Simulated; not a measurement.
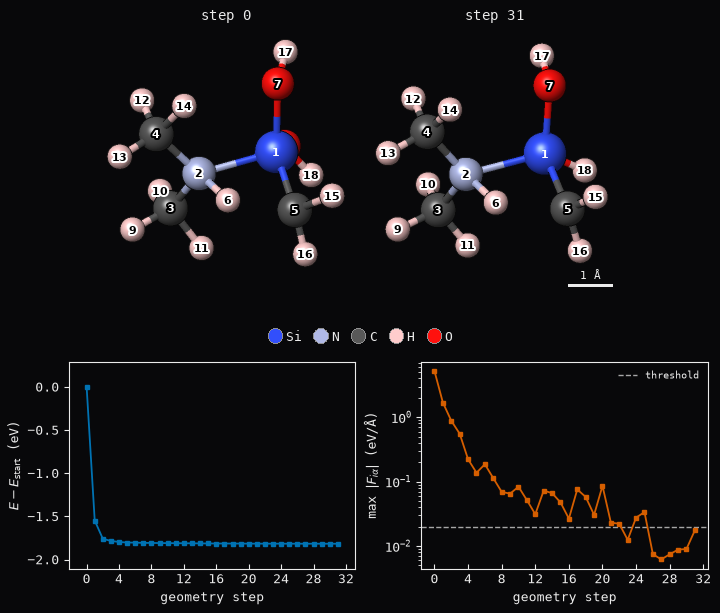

First and last geometry of a saddle-point search of C3H11NO2Si, with the history of the run. The picture is a ball-and-stick view, seen at a tilt.

Computed with RKS CAM-B3LYP-D4/def2-SVP.

Input
```yaml
crystal:
  periodic: [false, false, false]
  atoms:
    - {symbol: Si, position_ang: [0.775448, -0.859474, 0.412788]}
    - {symbol: N, position_ang: [-0.320537, 0.527485, -0.179919]}
    - {symbol: C, position_ang: [-1.635821, 0.284302, -0.527131]}
    - {symbol: C, position_ang: [0.141390, 1.551060, -1.069441]}
    - {symbol: C, position_ang: [0.338747, -0.412538, 1.984439]}
    - {symbol: H, position_ang: [-0.167260, 0.668430, 0.984691]}
    - {symbol: O, position_ang: [2.274337, -0.437957, -0.242465]}
    - {symbol: O, position_ang: [0.274259, -2.221058, -0.398691]}
    - {symbol: H, position_ang: [-2.270517, 1.140123, -0.549460]}
    - {symbol: H, position_ang: [-1.867071, -0.318172, -1.430243]}
    - {symbol: H, position_ang: [-2.161130, -0.440870, 0.288265]}
    - {symbol: H, position_ang: [0.306382, 1.254361, -2.087749]}
    - {symbol: H, position_ang: [-0.451898, 2.474183, -0.991730]}
    - {symbol: H, position_ang: [1.312981, 1.774114, -0.653666]}
    - {symbol: H, position_ang: [1.393746, -0.273586, 2.766250]}
    - {symbol: H, position_ang: [-0.430693, -0.718498, 2.659701]}
    - {symbol: H, position_ang: [2.669993, -1.013006, -0.899369]}
    - {symbol: H, position_ang: [-0.124086, -2.914596, 0.186211]}
basis:
  gaussian: {orbitals: def2-SVP}
hamiltonian: {xc: {name: CAM-B3LYP}, dispersion: d4}
saddle:
  f_tol: 0.02
  max_steps: 40
  mode_guess:
    - [0.1441, -0.1473, 0.2411]
    - [-0.0398, 0.0635, 0.1300]
    - [-0.0212, 0.0134, 0.0574]
    - [0.0018, 0.0179, 0.0512]
    - [0.1039, -0.1209, 0.0830]
    - [-0.2745, 0.2843, -0.7957]
    - [-0.0189, 0.0267, -0.0108]
    - [-0.0111, 0.0653, -0.0483]
    - [-0.0204, -0.0012, 0.0161]
    - [0.0756, 0.0194, 0.0641]
    - [0.0030, -0.0094, 0.0272]
    - [-0.0221, -0.0579, 0.0651]
    - [0.0174, 0.0141, 0.0169]
    - [0.0221, -0.0342, 0.0292]
    - [0.0358, -0.0896, 0.0648]
    - [0.0070, -0.0387, 0.0364]
    - [-0.0143, -0.0083, -0.0014]
    - [0.0116, 0.0028, -0.0265]
```

Run as
```bash
dft run in.yaml --threads 2 --pin off --events-out ev --progress --plain --max-ram 20480MiB --backend cpu
```

Question: What do the curves and the structures tell?

Answer: It converged. The energy falls by 1.817 eV in 31 geometry steps. The largest force component goes from 5.2 to 0.018 eV/Å. The forces were under the threshold at step 23 (counted from 0), but the run went on from there. The largest move after the best rigid fit is that of H17, 0.32 Å. Largest moves by element: H 0.32 Å, O 0.23 Å, C 0.20 Å, Si 0.04 Å, N 0.03 Å. Some distances before and after: C5–H15 1.320 → 1.097 Å, C4–H14 1.263 → 1.098 Å, C3–H11 1.211 → 1.099 Å, C5–H6 1.557 → 1.656 Å. Among the angles between lasting bonds that change: Si1–C5–H16 134.2° → 117.2°, H10–C3–H11 97.6° → 107.9°, N2–C3–H10 119.9° → 111.4°. Among other motions, groups turn about Si1–O8 by about 30°, Si1–O7 by about 25°.

The run behind this (18 atoms in its input) took 15 min of wall time on 2 threads of AMD EPYC 7R13. The host was shared, so the time is rough. The program was a development build.
